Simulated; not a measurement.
```sh
dft run in.yaml --threads 2 --pin off --events-out ev --progress --plain --max-ram 4352MiB
```

```yaml
crystal:
  periodic: [false, false, false]
  atoms:
    - {symbol: B, position_ang: [-0.591477, 1.583236, 0.118188]}
    - {symbol: S, position_ang: [0.996914, 1.231011, -0.610875]}
    - {symbol: Al, position_ang: [0.360256, -0.748041, 0.013711]}
    - {symbol: O, position_ang: [-0.071448, -2.201406, 0.515935]}
    - {symbol: H, position_ang: [-1.034344, 2.684992, 0.158874]}
    - {symbol: H, position_ang: [-1.248493, 0.672393, 0.588456]}
    - {symbol: H, position_ang: [2.084099, -1.681315, -1.738515]}
    - {symbol: H, position_ang: [1.703467, -2.183165, -1.319391]}
basis:
  gaussian: {orbitals: def2-TZVPP}
correlation: {method: ccsd_t}
```

Work out the structure from the coordinates.

Formula AlBH₄OS. Judged by distances it falls into 2 fragments: AlBH2OS, H2. This geometry has C1 symmetry. Coordination: 1 B trigonal planar; 1 S bent; 1 Al linear.

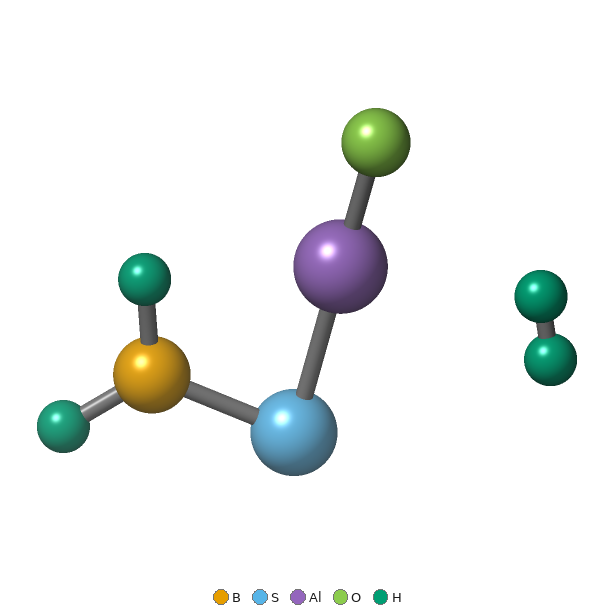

The CCSD(T)/def2-TZVPP run behind this (8 atoms in its input) needed 85 s (wall time) on 2 threads of Arm Neoverse V1. The host was shared, and the program was a development build.
